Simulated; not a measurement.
# CH5NOS2W (SMILES C[O][W]([NH2])(=[S])=[S]): what the fields show

```
atom    x (Å)    y (Å)    z (Å)
   C  -0.9666  -0.6092   1.9762
   N   0.7657  -0.2524  -2.1613
   O  -0.4313  -0.5178   0.6891
   S   2.2871   1.2486   0.3665
   S  -0.8273   2.3313  -0.8402
   W   0.4255   0.6363  -0.4862
   H  -1.7775   0.1262   2.1101
   H  -1.3731  -1.6216   2.1235
   H  -0.1863  -0.4222   2.7330
   H   1.6418  -0.7142  -2.3905
   H   0.1503  -0.1958  -2.9685
```

Geometry: PBE0-D4/def2-SVP; core potentials replace the inner electrons of W.

The calculation used isolated molecule in a Gaussian basis; Kohn-Sham density functional theory, functional PBE0.

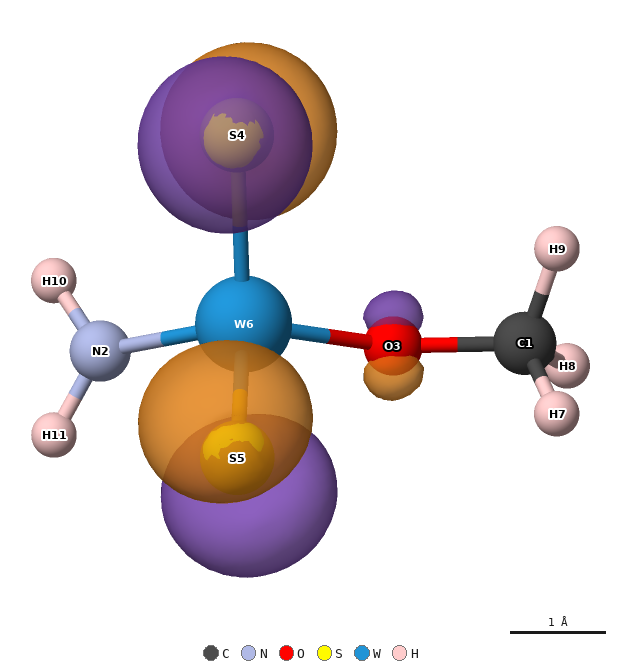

Figure 1. The HOMO at ±0.15 Å⁻³ᐟ² (orange and purple are the two phases), seen from one side.

> What is the character of this orbital?

Its weight (Hirshfeld) is mainly on S4 (about 45 %), S5 (about 45 %) and W6 (about 10 %); largely a combination of lone pairs on S4 and S5. Its energy is −7.02 eV.

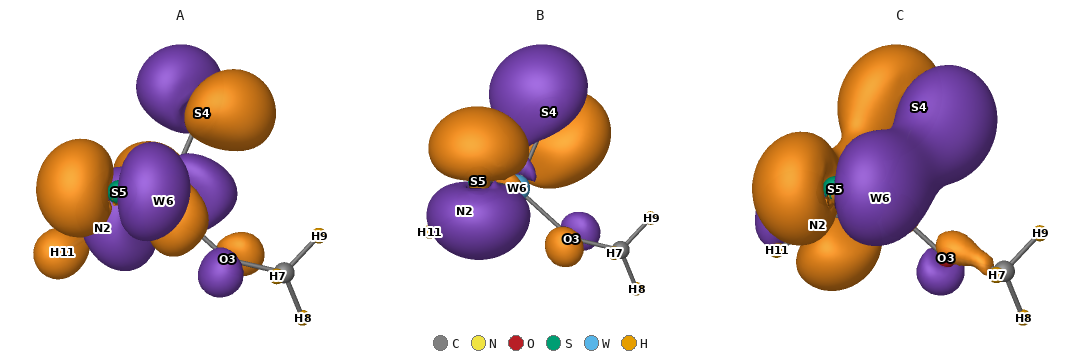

Figure 2. Three frontier orbitals at ±0.08 Å⁻³ᐟ² (orange and purple are the two phases), in no order.

> Order the three orbitals by energy and name them.

C is the HOMO−1 (−7.79 eV). Its weight (Hirshfeld) is mainly on S4 (about 30 %), S5 (about 30 %), N2 (about 15 %) and W6 (about 15 %). B is the HOMO (−7.02 eV). It lies mainly on S4 (about 45 %), S5 (about 45 %) and W6 (about 10 %); largely a combination of lone pairs on S4 and S5. A is the LUMO (−2.50 eV). By Hirshfeld shares it lies mainly on W6 (about 50 %), S4 (about 20 %) and S5 (about 20 %).

> What is the HOMO–LUMO gap?

4.52 eV between the orbital energies.

Run time: the run behind this (11 atoms in its input) took 12 s (wall time) on 2 threads of AMD EPYC 7R43 (Zen 3). Command: `dft run input.yaml --threads 2 --pin off --max-ram 6090MiB --events-out events.jsonl --progress --plain --runs-dir runs`. The host was shared, so the time is rough. The program was a development build.
